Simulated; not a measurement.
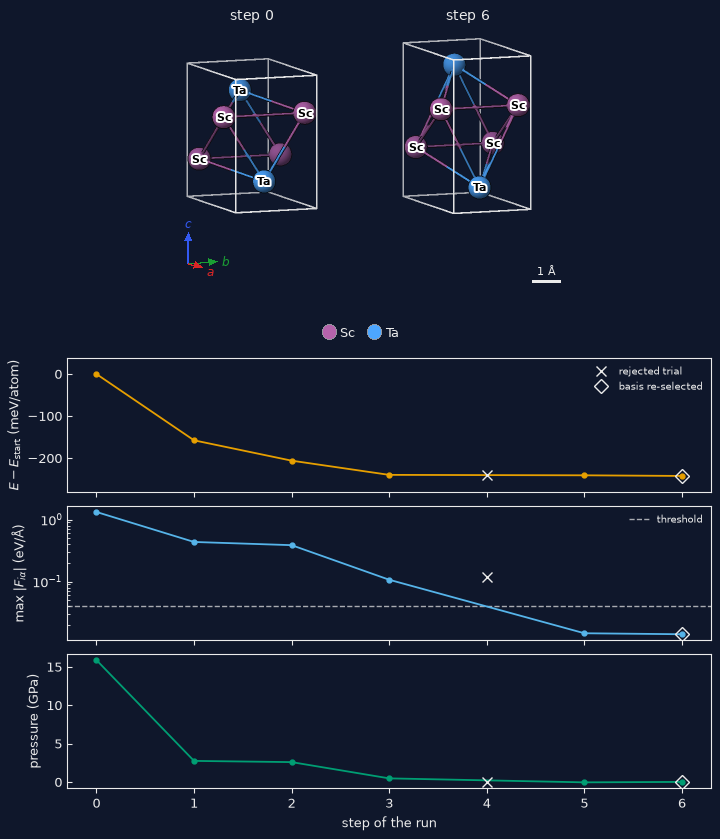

First and last geometry of a relaxation of crystalline ScTa (built on the AuCd (B19)_51 type) (coarse preliminary run), with the history of the run. A ball-and-stick model of the cell of the calculation, seen slightly off an axis.

Case: AuCd (B19) type (Pmma, No. 51).

These are results of DFT PBE, scalar-relativistic, plane waves, PAW, not measurements. Settings: plane-wave cutoff 420 eV; k-point mesh 4 × 6 × 4; occupations gaussian; smearing width 0.1 eV; no spin polarisation; cell and atoms relaxed; force threshold 0.04 eV/Å; at most 70 steps.

> What do the curves and the structures tell?

It converged. The largest moves relative to the cell, 0.34 Å, are those of Ta atoms. Largest moves by element: Ta 0.34 Å, Sc 0.20 Å. Cell: a 4.746 → 4.926 Å (+3.8 %), b 3.141 → 2.988 Å (−4.9 %), c 4.845 → 5.582 Å (+15.2 %). Volume +13.8 %. Among the contacts that change: Sc–Ta 2.883 → 3.281 Å, Sc–Ta 2.909 → 3.134 Å, Sc–Ta 2.891 → 3.051 Å, Sc–Sc 3.141 → 2.988 Å. The space group stays Pmma (No. 51). Over 4 accepted moves (6 points after the start) the energy falls by 242 meV per atom. Largest force component: 1.3 eV/Å at the start, 0.014 eV/Å at the end. Pressure: 15.89 GPa at the start and 0.03 GPa at the end. The line search rejected the trial step at point 4 of the run, counted from 0. At 1 point the geometry stayed and the basis and grid were re-selected for the new cell (energy shift of 1.5 meV per atom at most each time). Cost: 28 s on 1 thread of Arm Neoverse V2 (shared host), peak memory 0.39 GiB.
